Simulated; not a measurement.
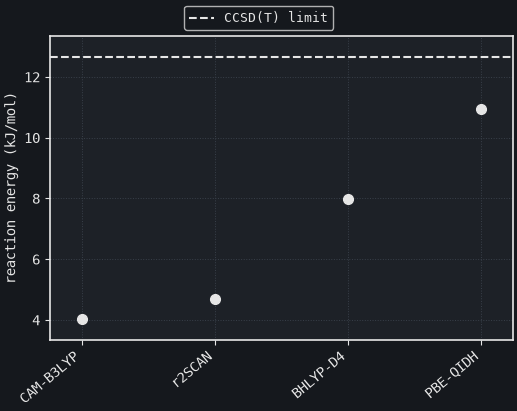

Electronic reaction energy of C₂H₇NS (CC(N)S) + H₂O (O) → C₂H₆OS (CC(O)S) + NH₃ (N) (SMILES in brackets) at several levels (functionals in def2-TZVPP unless a basis is named), isolated molecules at PBE0-D4 triple-zeta geometries, minima by their frequencies, no zero-point or thermal terms. The line is frozen-core CCSD(T) at the basis limit (MP2 extrapolated from triple and quadruple zeta, plus CCSD(T) less MP2 in a smaller set). PBE-QIDH holds a correlation term that converges slowly with the basis, so part of the distance to the limit is basis error. No dispersion term is added to CAM-B3LYP, r2SCAN and PBE-QIDH.

> What do zero-point energy and temperature add?

Zero-point change 0.0 kJ/mol; at 298.15 K and 1 bar the CCSD(T) limit plus thermal terms gives an enthalpy of reaction of 12.4 and a free energy of 11.7 kJ/mol (harmonic PBE0-D4 modes, ideal gas).

> What range do the values span, the line included?

From 4.0 kJ/mol (CAM-B3LYP) to 12.7 kJ/mol (CCSD(T) limit).
